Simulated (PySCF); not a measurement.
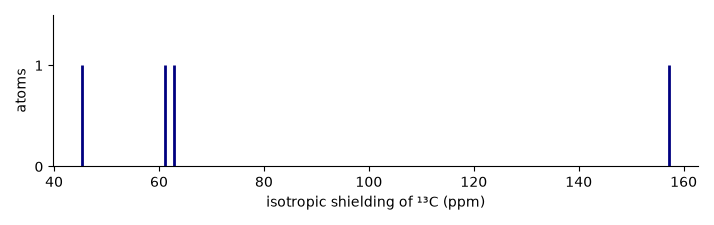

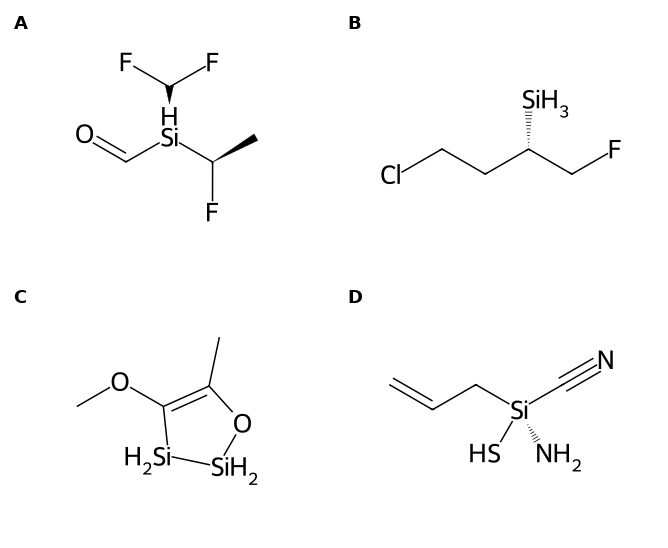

The sticks are computed shieldings of one of the molecules, for one fixed geometry (GFN2-xTB) with near-equal lines merged to their mean. Low shielding means a high chemical shift. Method: GIAO PBE0/pcSseg-1 NMR shielding, non-relativistic, gas phase (PySCF 2.14.0).

Which molecule gives this pattern?

D, `C=CC[Si@](N)(S)C#N`. Its 4 C atoms give lines at 45.4, 61.2, 62.8, 157.1 ppm.

The geometry is semi-empirical. Around Si such bond lengths and angles can be off by a tenth of an ångström or more and by several degrees, and values that hang on the shape move with them.

Timing: 4 timed runs behind this (PBE0/pcSseg-1 NMR shielding; inputs of 16 to 18 atoms) took 51 to 81 s of wall time each, on one thread of Arm Neoverse N1. The hosts were shared with other jobs, which can slow a run.
